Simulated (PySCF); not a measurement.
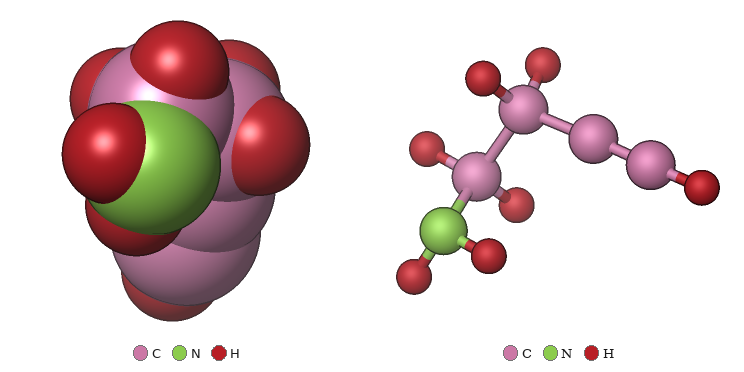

Two views of one molecule.

Identify the structure.

It has 12 atoms: 4 carbon, 7 hydrogen and 1 nitrogen (C₄H₇N). SMILES: `C#CCCN`. It has no ring. Among its groups: primary amine, alkyne. The point group is C1. Coordination: 2 C linear; 2 C tetrahedral; 1 N trigonal pyramidal.

More results for the same structure follow; atom numbers are the same in all pictures, views and colours differ. The computed structure is the end point of a PBE0-D3(BJ)/def2-SVP optimisation. No frequency run is at hand to confirm it as a minimum.

**Geometry**

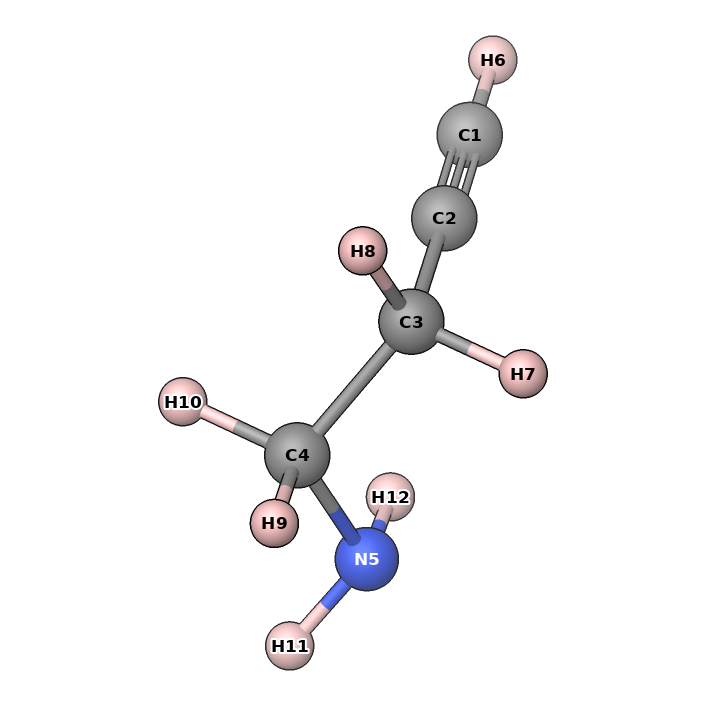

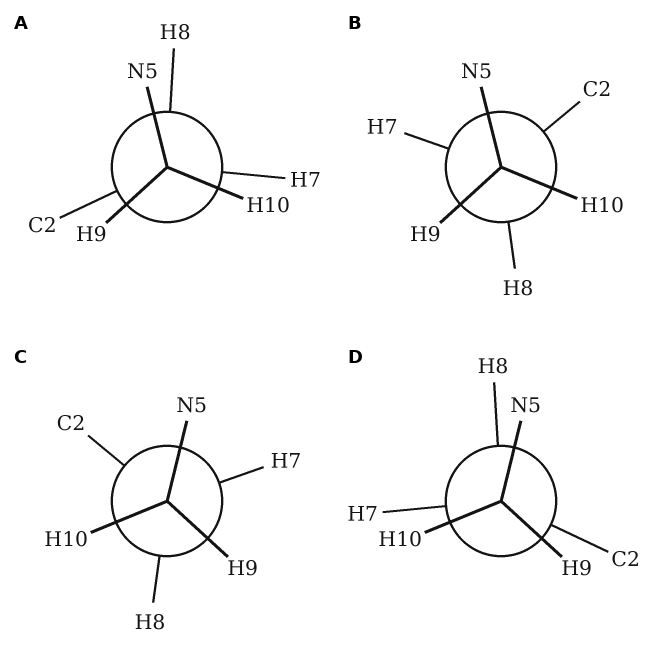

Distant atoms are faded towards the background colour. Bonds that would overlap in a projection are set slightly apart. No frequency run is at hand to confirm it as a minimum.

> Which Newman projection shows the view along C4–C3, with C4 in front?

B. The torsion angle N5–C4–C3–C2 is 64°, synclinal (gauche).

**Electronic properties**

No frequency run is at hand to confirm it as a minimum. Method: ωB97X-D/def2-SVPD, gas phase (PySCF 2.14.0). Excitations: vertical, linear response.

Predict the main results.

- dipole moment: 1.25 D
- HOMO energy (Kohn–Sham orbital): −8.94 eV
- LUMO energy (Kohn–Sham orbital): 2.28 eV
- HOMO–LUMO gap: 11.22 eV
- mean static polarisability: 56.6 bohr³
- lowest vertical singlet excitation: 6.57 eV
- its oscillator strength: 0.000
- brightest of the 10 lowest singlets: 8.27 eV
- its oscillator strength: 0.06

**NMR shielding**

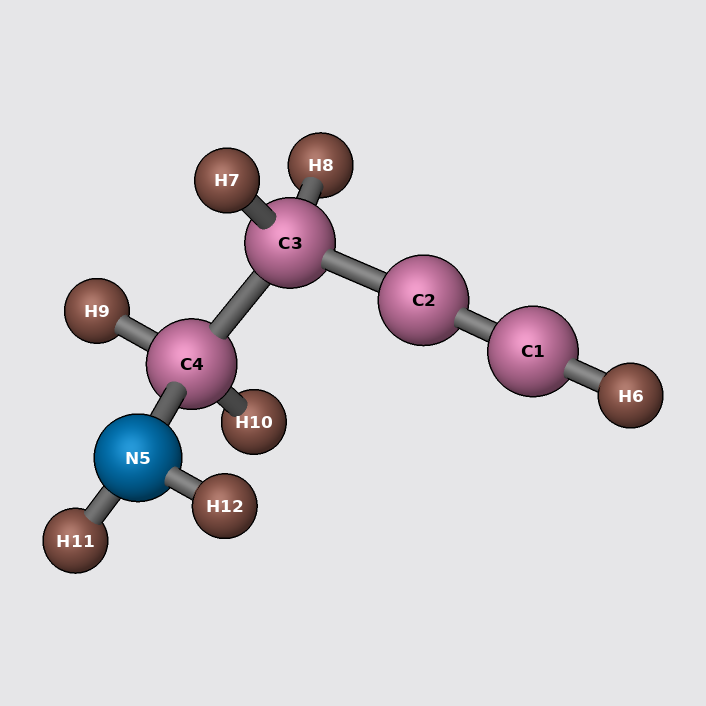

No frequency run is at hand to confirm it as a minimum. Properties computed with GIAO PBE0/pcSseg-1 NMR shielding, non-relativistic, gas phase (PySCF 2.14.0). Principal shieldings σ11 ≤ σ22 ≤ σ33, span Ω = σ33 − σ11, skew κ = 3(σiso − σ22)/Ω.

Give the shielding tensors of the N atoms.

```tsv
atom	σ11	σ22	σ33	σiso	Ω	κ
N5	197.2	237.9	260.2	231.7	63.0	−0.29
```

Shieldings and span in ppm.

**Core levels**

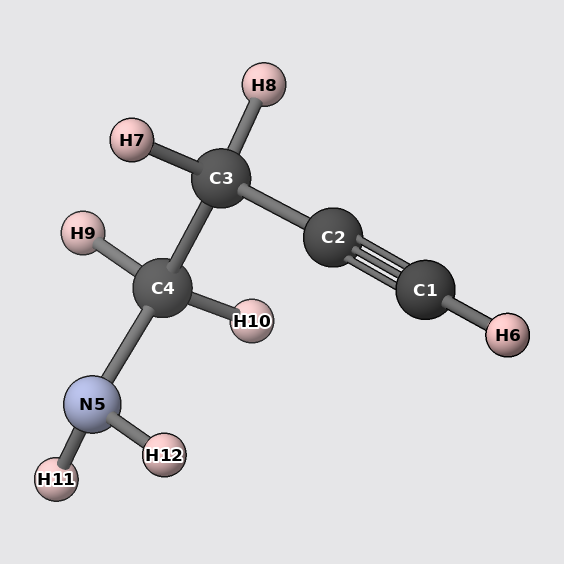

No frequency run is at hand to confirm it as a minimum. Method: delta-SCF UKS SCAN, pcX-2 on the ionised atom, pcseg-1 elsewhere, spin-free X2C (PySCF 2.14.0).

Give the core-electron binding energies (to vacuum) of C1 1s, C2 1s, C3 1s, C4 1s, N5 1s.

```json
{"atom": "C1", "level": "1s", "binding energy (eV)": "290.2"}
{"atom": "C2", "level": "1s", "binding energy (eV)": "290.7"}
{"atom": "C3", "level": "1s", "binding energy (eV)": "291.5"}
{"atom": "C4", "level": "1s", "binding energy (eV)": "291.6"}
{"atom": "N5", "level": "1s", "binding energy (eV)": "405.0"}
```

**Spin–spin coupling**

No frequency run is at hand to confirm it as a minimum. Method: B3LYP/pcJ-1 indirect spin-spin coupling, non-relativistic, gas phase (PySCF 2.14.0). Isotopes: 13C, 1H, 15N.

Give the spin–spin coupling constants of these pairs, with the number of bonds between them: C4/N5, N5/H12, N5/H11, C3/N5, N5/H10, N5/H9, C2/N5, N5/H7, N5/H8.

```
   pair  bonds apart  J (Hz)
 C4, N5            1    −4.9
N5, H12            1   −65.1
N5, H11            1   −65.9
 C3, N5            2    −3.8
N5, H10            2     0.6
 N5, H9            2    −3.9
 C2, N5            3    −1.1
 N5, H7            3    −1.4
 N5, H8            3    −6.6
```

Run times: 5 timed runs behind this (inputs of 12 atoms) took 8.9 s to 2.2 min of wall time each (median 29 s), on one thread of Intel Xeon Platinum 8488C. For example: PBE0/pcSseg-1 NMR shielding, 8.9 s; B3LYP/pcJ-1 indirect spin-spin coupling, 24 s; PBE0-D3(BJ)/def2-SVP geometry optimisation, 29 s; TDDFT wB97X-D/def2-SVPD, 2.2 min. This isn't a like-for-like benchmark. The hosts were shared, so the times are rough.
